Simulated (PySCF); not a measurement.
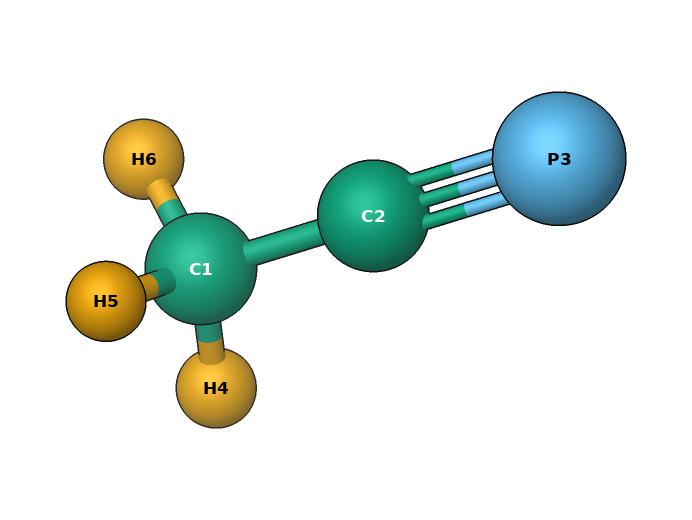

Computed geometry: GFN2-xTB optimisation. No frequency run is at hand to confirm it as a minimum. Properties computed with B3LYP/pcJ-1 indirect spin-spin coupling, non-relativistic, gas phase (PySCF 2.14.0). Isotopes: 13C, 1H, 31P.

Give the spin–spin coupling constants of these pairs, with the number of bonds between them: C1/H6, C1/H5, C1/C2, C1/H4, C2/P3, C1/P3, C2/H5, C2/H6, C2/H4, H4/H6, H4/H5, H5/H6, P3/H5.

| pair | bonds apart | J (Hz) |
| --- | --- | --- |
| C1, H6 | 1 | 138.0 |
| C1, H5 | 1 | 137.9 |
| C1, C2 | 1 | 52.8 |
| C1, H4 | 1 | 137.9 |
| C2, P3 | 1 | 83.7 |
| C1, P3 | 2 | −21.6 |
| C2, H5 | 2 | −12.7 |
| C2, H6 | 2 | −12.7 |
| C2, H4 | 2 | −12.7 |
| H4, H6 | 2 | −20.3 |
| H4, H5 | 2 | −20.3 |
| H5, H6 | 2 | −20.3 |
| P3, H5 | 3 | 16.6 |

The geometry is semi-empirical. Around P such bond lengths and angles can be off by a tenth of an ångström or more and by several degrees, and values that hang on the shape move with them.

Time and hardware: the B3LYP/pcJ-1 indirect spin-spin coupling run behind this (6 atoms in its input) took 14 s (wall time) on one thread (processor not recorded).
